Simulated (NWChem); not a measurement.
# Property calculation of BH2F (part 1 of 4)

The run: property calculation of BH2F, SMILES BF. Method and program: B97-GGA1/def2-SVPD, RKS (NWChem 7.3.0).

The geometry comes from this level: PBE0-D4/def2-TZVP.

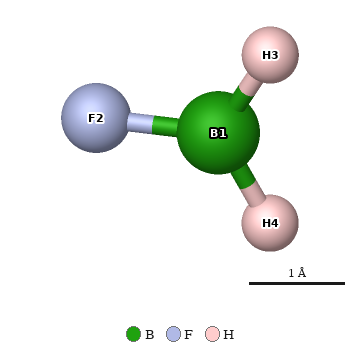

Figure 1. The input geometry (ball-and-stick view, seen at a tilt; atoms are numbered from 1 in the order of the input). Bond lengths as drawn: B–F 1.32 Å and B–H 1.20 Å.

The input:
```
start mol
title "BFH2"
memory 2200 mb
geometry noautosym nocenter noautoz
 B     -0.027300    -0.004000    -0.030800
 F      1.061200    -0.296700     0.649900
 H     -1.012500    -0.649100     0.186200
 H      0.034200     0.889600    -0.825600
end
basis spherical
 * library def2-SVPD
end
dft
 xc becke97gga1
 grid medium
 convergence energy 1e-08
 mulliken
 print medium
end
property
 mulliken
 electrondensity
 esp
 octupole
 moldenfile
 molden_norm janpa
end
task dft property
```

Run on 1 thread of Intel Xeon @ 2.50GHz (Skylake/Cascade Lake), 16 GiB of memory available, shared host.

Launch command:
```bash
nwchem mol.nw > mol.out
```

Output:
```
Northwest Computational Chemistry Package (NWChem) 7.3.0
             --------------------------------------------------------

           Job information
           ---------------

    nwchem branch   = 7.3.0
    use scalapack   = T
    input           = mol.nw
    prefix          = mol.
    data base       = ./mol.db
    status          = startup
    nproc           =        1

           Memory information
           ------------------

    heap     =     72089600 doubles =      550.0 Mbytes
    stack    =     72089597 doubles =      550.0 Mbytes
    global   =    144179200 doubles =     1100.0 Mbytes (distinct from heap & stack)
    total    =    288358397 doubles =     2200.0 Mbytes
    verify   = yes
    hardfail = no

           Directory information
           ---------------------

  0 permanent = .
  0 scratch   = .

                                NWChem Input Module
                                -------------------

                                       BFH2
                                       ----

 Scaling coordinates for geometry "geometry" by  1.889725989
 (inverse scale =  0.529177249)

                             Geometry "geometry" -> ""
                             -------------------------

 Output coordinates in angstroms (scale by  1.889725989 to convert to a.u.)

  No.       Tag          Charge          X              Y              Z
 ---- ---------------- ---------- -------------- -------------- --------------
    1 B                    5.0000    -0.02730000    -0.00400000    -0.03080000
    2 F                    9.0000     1.06120000    -0.29670000     0.64990000
    3 H                    1.0000    -1.01250000    -0.64910000     0.18620000
    4 H                    1.0000     0.03420000     0.88960000    -0.82560000

      Atomic Mass
      -----------

      B                 11.009310
      F                 18.998400
      H                  1.007825

 Effective nuclear repulsion energy (a.u.)      27.1757604366

            Nuclear Dipole moment (a.u.)
            ----------------------------
        X                 Y               Z
 ---------------- ---------------- ----------------
    15.9417284397    -4.6294507268     9.5538876805

            XYZ format geometry
            -------------------
     4
 geometry
 B                    -0.02730000    -0.00400000    -0.03080000
 F                     1.06120000    -0.29670000     0.64990000
 H                    -1.01250000    -0.64910000     0.18620000
 H                     0.03420000     0.88960000    -0.82560000

 ==============================================================================
                                internuclear distances
 ------------------------------------------------------------------------------
       center one      |      center two      | atomic units |  angstroms
 ------------------------------------------------------------------------------
    2 F                |   1 B                |     2.48832  |     1.31676
    3 H                |   1 B                |     2.26283  |     1.19744
    4 H                |   1 B                |     2.26295  |     1.19750
 ------------------------------------------------------------------------------
                         number of included internuclear distances:          3
 ==============================================================================

 ==============================================================================
                                 internuclear angles
 ------------------------------------------------------------------------------
        center 1       |       center 2       |       center 3       |  degrees
 ------------------------------------------------------------------------------
    2 F                |   1 B                |   3 H                |   117.82
    2 F                |   1 B                |   4 H                |   117.81
    3 H                |   1 B                |   4 H                |   124.37
 ------------------------------------------------------------------------------
                            number of included internuclear angles:          3
 ==============================================================================

 Summary of "ao basis" -> "" (spherical)
 ------------------------------------------------------------------------------
       Tag                 Description            Shells   Functions and Types
 ---------------- ------------------------------  ------  ---------------------
 *                         def2-SVPD                  on all atoms

                              NWChem Property Module
                              ----------------------

                                       BFH2

  itol2e modified to match energy
  convergence criterion.

                                 NWChem DFT Module
                                 -----------------

                                       BFH2

                      Basis "ao basis" -> "ao basis" (spherical)
                      -----
  [basis functions not shown]

 Summary of "ao basis" -> "ao basis" (spherical)
 ------------------------------------------------------------------------------
       Tag                 Description            Shells   Functions and Types
 ---------------- ------------------------------  ------  ---------------------
 B                         def2-SVPD                 8       20   4s2p2d
 F                         def2-SVPD                 9       23   4s3p2d
 H                         def2-SVPD                 4        8   2s2p

 Summary of "ao basis" -> "ao basis" (spherical)
 ------------------------------------------------------------------------------
       Tag                 Description            Shells   Functions and Types
 ---------------- ------------------------------  ------  ---------------------
 B                         def2-SVPD                 8       20   4s2p2d
 F                         def2-SVPD                 9       23   4s3p2d
 H                         def2-SVPD                 4        8   2s2p

  Caching 1-el integrals

            General Information
            -------------------
          SCF calculation type: DFT
          Wavefunction type:  closed shell.
          No. of atoms     :     4
          No. of electrons :    16
           Alpha electrons :     8
            Beta electrons :     8
          Charge           :     0
          Spin multiplicity:     1
          Use of symmetry is: off; symmetry adaption is: off
          Maximum number of iterations:  50
          AO basis - number of functions:    59
                     number of shells:    25
          Convergence on energy requested:  1.00D-08
          Convergence on density requested:  1.00D-05
          Convergence on gradient requested:  5.00D-04

              XC Information
              --------------
               Becke 1997GGA-1 Method XC Potential
               Becke 1997GGA-1 Exchange Functional  1.000
             Becke 1997GGA-1 Correlation Potential  1.000

             Grid Information
             ----------------
          Grid used for XC integration:  fine
          Radial quadrature: Mura-Knowles
          Angular quadrature: Lebedev.
          Tag              B.-S. Rad. Rad. Pts. Rad. Cut. Ang. Pts.
          ---              ---------- --------- --------- ---------
          B                   0.85       70           8.0       590
          F                   0.50       70           9.0       590
          H                   0.35       60           9.0       590
          Grid pruning is: on
          Number of quadrature shells:   260
          Spatial weights used:  Erf1

          Convergence Information
          -----------------------
          Convergence aids based upon iterative change in
          total energy or number of iterations.
          Levelshifting, if invoked, occurs when the
          HOMO/LUMO gap drops below (HL_TOL):  1.00D-02
          DIIS, if invoked, will attempt to extrapolate
          using up to (NFOCK): 10 stored Fock matrices.

                    Damping( 0%)  Levelshifting(0.5)       DIIS
                  --------------- ------------------- ---------------
          dE  on:    start            ASAP                start
          dE off:    2 iters         50 iters            50 iters

      Screening Tolerance Information
      -------------------------------
          Density screening/tol_rho:  1.00D-11
          AO Gaussian exp screening on grid/accAOfunc:  18
          CD Gaussian exp screening on grid/accCDfunc:  20
          XC Gaussian exp screening on grid/accXCfunc:  20
          Schwarz screening/accCoul:  1.00D-09

      Superposition of Atomic Density Guess
      -------------------------------------

 Sum of atomic energies:        -124.79994117

      Non-variational initial energy
      ------------------------------

 Total energy =    -125.252063
 1-e energy   =    -225.635672
 2-e energy   =      73.207849
 HOMO         =      -0.382284
 LUMO         =      -0.002761

   Time after variat. SCF:      0.1

     ---------------------------------------------
      Total Density - Mulliken Population Analysis
     ---------------------------------------------

    Atom       Charge   Shell Charges
 -----------   ------   -------------------------------------------------------
    1 B    5     4.74   1.99  0.86  0.40 -0.02  1.08  0.33  0.09  0.01
    2 F    9     9.50   1.99  1.15  0.72  0.07  3.51  1.95  0.09  0.00  0.01
    3 H    1     0.88   0.74  0.13  0.01 -0.00
    4 H    1     0.88   0.74  0.13  0.01 -0.00
   Time prior to 1st pass:      0.1

 Grid_pts file          = ./mol.gridpts.0
 Record size in doubles =  12289        No. of grid_pts per rec  =   3070
 Max. records in memory =     56        Max. recs in file   = *********

           Memory utilization after 1st SCF pass:
           Heap Space remaining (MW):       37.84            37844720
          Stack Space remaining (MW):       72.09            72089148

   convergence    iter        energy       DeltaE   RMS-Dens  Diis-err    time
 ---------------- ----- ----------------- --------- --------- ---------  ------
 d= 0,ls=0.0,diis     1   -125.7620102486 -1.53D+02  1.56D-02  2.99D-01     0.6
 d= 0,ls=0.0,diis     2   -125.6960709198  6.59D-02  8.85D-03  1.15D+00     1.0
 d= 0,ls=0.0,diis     3   -125.8019463771 -1.06D-01  1.61D-03  1.32D-02     1.5
 d= 0,ls=0.0,diis     4   -125.8030454675 -1.10D-03  5.68D-04  1.29D-03     1.9
 d= 0,ls=0.0,diis     5   -125.8032184846 -1.73D-04  9.36D-05  1.18D-05     2.6
  Resetting Diis
 d= 0,ls=0.0,diis     6   -125.8032205324 -2.05D-06  6.24D-06  8.69D-08     3.1
 d= 0,ls=0.0,diis     7   -125.8032205442 -1.18D-08  7.93D-07  1.21D-09     3.5
 d= 0,ls=0.0,diis     8   -125.8032205441  1.11D-10  4.38D-07  3.03D-09     4.0

         Total DFT energy =     -125.803220544086
      One electron energy =     -227.086609105445
           Coulomb energy =       89.343314904250
    Exchange-Corr. energy =      -15.235686779478
 Nuclear repulsion energy =       27.175760436587

 Numeric. integr. density =       16.000000146091

     Total iterative time =      3.9s

                       DFT Final Molecular Orbital Analysis
                       ------------------------------------

 Vector    1  Occ=2.000000D+00  E=-2.427160D+01
              MO Center=  1.1D+00, -3.0D-01,  6.5D-01, r^2= 1.2D-02
   Bfn.  Coefficient  Atom+Function         Bfn.  Coefficient  Atom+Function
  ----- ------------  ---------------      ----- ------------  ---------------
    21      0.988488  2 F  s                 22     -0.041733  2 F  s
    24     -0.032400  2 F  s                 23      0.027129  2 F  s

 Vector    2  Occ=2.000000D+00  E=-6.606069D+00
              MO Center= -2.7D-02, -4.1D-03, -3.1D-02, r^2= 4.1D-02
   Bfn.  Coefficient  Atom+Function         Bfn.  Coefficient  Atom+Function
  ----- ------------  ---------------      ----- ------------  ---------------
     1      0.989014  1 B  s                  2     -0.058765  1 B  s
    24     -0.030779  2 F  s

 Vector    3  Occ=2.000000D+00  E=-1.123687D+00
              MO Center=  9.4D-01, -2.6D-01,  5.8D-01, r^2= 3.8D-01
   Bfn.  Coefficient  Atom+Function         Bfn.  Coefficient  Atom+Function
  ----- ------------  ---------------      ----- ------------  ---------------
    22      0.605942  2 F  s                 23      0.361209  2 F  s
    21      0.301856  2 F  s                  2      0.140454  1 B  s
     5     -0.112359  1 B  px                24      0.088118  2 F  s
    25      0.082461  2 F  px                 1      0.074612  1 B  s
     3     -0.074308  1 B  s                  7     -0.070265  1 B  pz

 Vector    4  Occ=2.000000D+00  E=-5.144124D-01
              MO Center=  8.2D-01, -2.3D-01,  5.0D-01, r^2= 1.0D+00
   Bfn.  Coefficient  Atom+Function         Bfn.  Coefficient  Atom+Function
  ----- ------------  ---------------      ----- ------------  ---------------
    25      0.437876  2 F  px                 2      0.386549  1 B  s
    27      0.273828  2 F  pz                23     -0.235207  2 F  s
    28     -0.216619  2 F  px                 1      0.180745  1 B  s
    22     -0.179194  2 F  s                 30     -0.135465  2 F  pz
     5     -0.124108  1 B  px                26     -0.117745  2 F  py

 Vector    5  Occ=2.000000D+00  E=-4.314322D-01
              MO Center=  7.2D-01, -2.0D-01,  4.4D-01, r^2= 1.1D+00
   Bfn.  Coefficient  Atom+Function         Bfn.  Coefficient  Atom+Function
  ----- ------------  ---------------      ----- ------------  ---------------
    26      0.406590  2 F  py                25      0.276503  2 F  px
    27     -0.267391  2 F  pz                29     -0.247251  2 F  py
     6      0.194496  1 B  py                28     -0.168155  2 F  px
    30      0.162599  2 F  pz                44      0.138156  3 H  s
    52     -0.138096  4 H  s                  5      0.132333  1 B  px

 Vector    6  Occ=2.000000D+00  E=-4.216877D-01
              MO Center=  9.7D-01, -2.7D-01,  5.9D-01, r^2= 6.1D-01
   Bfn.  Coefficient  Atom+Function         Bfn.  Coefficient  Atom+Function
  ----- ------------  ---------------      ----- ------------  ---------------
    27      0.453684  2 F  pz                26      0.415357  2 F  py
    30     -0.284610  2 F  pz                29     -0.260565  2 F  py
    25     -0.172037  2 F  px                 7      0.121757  1 B  pz
     6      0.111460  1 B  py                28      0.107922  2 F  px
    33     -0.051392  2 F  pz                32     -0.047049  2 F  py

 Vector    7  Occ=2.000000D+00  E=-4.065226D-01
              MO Center= -1.9D-01,  4.0D-02, -1.3D-01, r^2= 1.6D+00
   Bfn.  Coefficient  Atom+Function         Bfn.  Coefficient  Atom+Function
  ----- ------------  ---------------      ----- ------------  ---------------
     3      0.291484  1 B  s                  5      0.288250  1 B  px
     2      0.262145  1 B  s                 44      0.257127  3 H  s
    52      0.257075  4 H  s                 25     -0.254227  2 F  px
     7      0.180261  1 B  pz                27     -0.158924  2 F  pz
     1      0.139860  1 B  s                 28      0.102954  2 F  px

 Vector    8  Occ=2.000000D+00  E=-2.903411D-01
              MO Center= -1.8D-02, -6.4D-03, -2.5D-02, r^2= 1.9D+00
   Bfn.  Coefficient  Atom+Function         Bfn.  Coefficient  Atom+Function
  ----- ------------  ---------------      ----- ------------  ---------------
    44      0.316436  3 H  s                 52     -0.316496  4 H  s
    26     -0.272239  2 F  py                 6      0.253516  1 B  py
    29      0.187470  2 F  py                25     -0.185127  2 F  px
    27      0.179039  2 F  pz                 5      0.172412  1 B  px
     7     -0.166720  1 B  pz                 9     -0.162169  1 B  py

 Vector    9  Occ=0.000000D+00  E=-7.382757D-02
              MO Center= -9.2D-02,  1.3D-02, -7.1D-02, r^2= 2.0D+00
   Bfn.  Coefficient  Atom+Function         Bfn.  Coefficient  Atom+Function
  ----- ------------  ---------------      ----- ------------  ---------------
     7      0.412909  1 B  pz                 6      0.378022  1 B  py
    10     -0.302821  1 B  pz                 9     -0.277228  1 B  py
    27     -0.183176  2 F  pz                26     -0.167700  2 F  py
     5     -0.156570  1 B  px                30      0.145423  2 F  pz
    29      0.133136  2 F  py                 8      0.114815  1 B  px
```

Run time: the NWChem run behind this (4 atoms in its input) took 4.8 s of wall time on one thread of Intel Xeon Platinum 8259CL (Skylake/Cascade Lake). The machine was shared with other jobs.
